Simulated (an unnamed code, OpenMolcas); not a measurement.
## C5H8O2 (methyl methacrylate): the HOMO–LUMO gap, rung by rung

The species is C5H8O2 (15 atoms), meant as a singlet with charge 0. As SMILES, `C=C(C)C(=O)OC`. Geometry: relaxed at PBE0-D4/def2-TZVP. This is one conformer, not always the lowest.

Quantity: the HOMO–LUMO gap, in eV. The values are calculated.

```json
{"level": "HF/6-31G* (spherical functions)", "kind": "Hartree–Fock", "program": "OpenMolcas", "value (eV)": "13.30"}
{"level": "SVWN5/6-31G* (spherical functions)", "kind": "LDA", "program": "unnamed code", "value (eV)": "4.23", "CPU time": "9.4 s"}
{"level": "revPBE/6-31G* (spherical functions)", "kind": "GGA", "program": "OpenMolcas", "value (eV)": "4.25"}
{"level": "M06-L/6-31G* (spherical functions)", "kind": "meta-GGA", "program": "OpenMolcas", "value (eV)": "4.78"}
{"level": "B3LYP/6-31G* (spherical functions)", "kind": "global hybrid", "program": "OpenMolcas", "value (eV)": "6.31"}
{"level": "BHLYP/6-31G* (spherical functions)", "kind": "global hybrid", "program": "unnamed code", "value (eV)": "8.91", "CPU time": "20 s"}
{"level": "M06-2X/6-31G* (spherical functions)", "kind": "hybrid meta-GGA", "program": "OpenMolcas", "value (eV)": "8.94"}
{"level": "r2SCAN0/6-31G* (spherical functions)", "kind": "hybrid meta-GGA", "program": "unnamed code", "value (eV)": "6.97", "CPU time": "30 s"}
```

The values span 4.23 to 13.30 eV. Orbital gaps aren't excitation energies; they tend to grow with the share of exact exchange. Times are those of the runs behind each value, whatever else they computed, on shared processors of several kinds: orders of magnitude only.

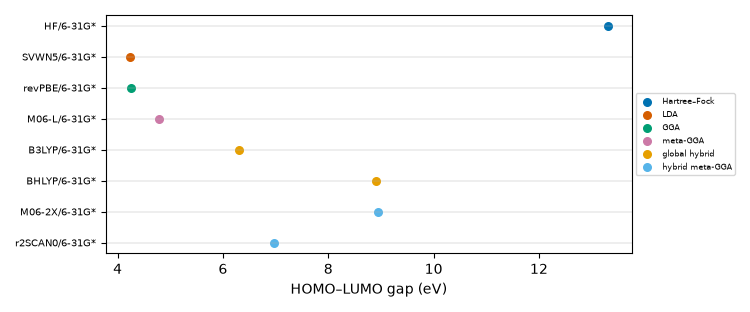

The values of the table, level by level.

Hardware for the timed runs behind this: one thread of Arm Neoverse V1 or Arm Neoverse V2. The hosts were shared, and the unnamed code was a development build.
